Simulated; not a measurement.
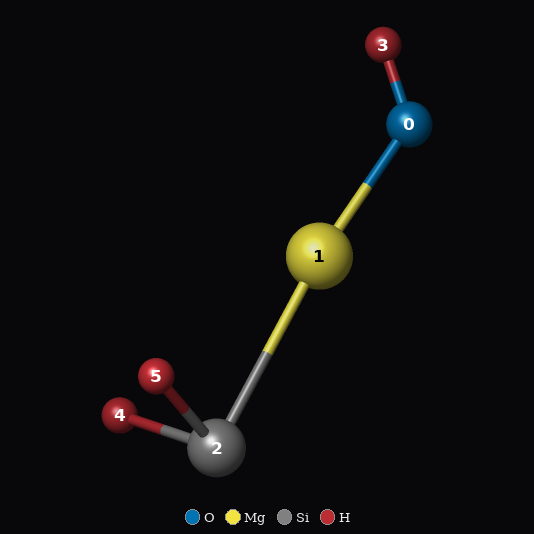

The structure as it stands in the input. Atoms are numbered from 0, in the order of the input.

Input:

```yaml
crystal:
  periodic: [false, false, false]
  atoms:
    - {symbol: O, position_ang: [-1.897793, -1.472068, -0.663429]}
    - {symbol: Mg, position_ang: [-0.591219, -0.298054, 0.068508]}
    - {symbol: Si, position_ang: [1.017966, 1.339042, 1.267895]}
    - {symbol: H, position_ang: [-1.863492, -1.957234, -1.500629]}
    - {symbol: H, position_ang: [1.170429, 2.065942, -0.111875]}
    - {symbol: H, position_ang: [2.164110, 0.322372, 0.939530]}
basis:
  gaussian: {orbitals: def2-TZVPD}
total_charge: -1
hamiltonian: {xc: pbe0, dispersion: d4}
relax: {f_tol: 0.005, max_steps: 200}
```

Command:

```sh
dft run in.yaml --threads 2 --pin off --events-out ev --progress --plain --max-ram 4352MiB
```

Output (its end):

```
941 factors; their error is unknown
mean field -15412.02282249 eV, -566.3813920821 hartree, gradient 2.5e-5 eV, S^2 0.000000; 1 other end points of the search recorded, 0 dependent functions left out
the calculation of the forces begins
reference -15412.02286423 eV, -566.3813936160 hartree; 19, 19 occupied and 126, 126 virtual orbitals, 941 factors
Total energy: -15412.11858946 eV, -566.3849114534 hartree
Atom 0 at    -1.847156    -1.443791    -0.660125 Å, force     0.000836     0.000708     0.000287 eV/Å
Atom 1 at    -0.599891    -0.284630     0.091784 Å, force    -0.001709    -0.001250    -0.000187 eV/Å
Atom 2 at     1.015980     1.330134     1.255462 Å, force     0.000234    -0.000049     0.000049 eV/Å
Atom 3 at    -1.828586    -1.928310    -1.482632 Å, force     0.000052     0.000025    -0.000059 eV/Å
Atom 4 at     1.139817     2.027730    -0.121049 Å, force     0.000259     0.000442    -0.000237 eV/Å
Atom 5 at     2.119837     0.298867     0.916560 Å, force     0.000328     0.000124     0.000146 eV/Å
Dipole moment:    -0.468206    -0.589337    -0.539024 e Å
```

The PBE0-D4/def2-TZVPD run behind this (6 atoms in its input) took 31 s of wall time on 2 threads of Intel Xeon Platinum 8259CL. The host was shared, and the program was a development build.
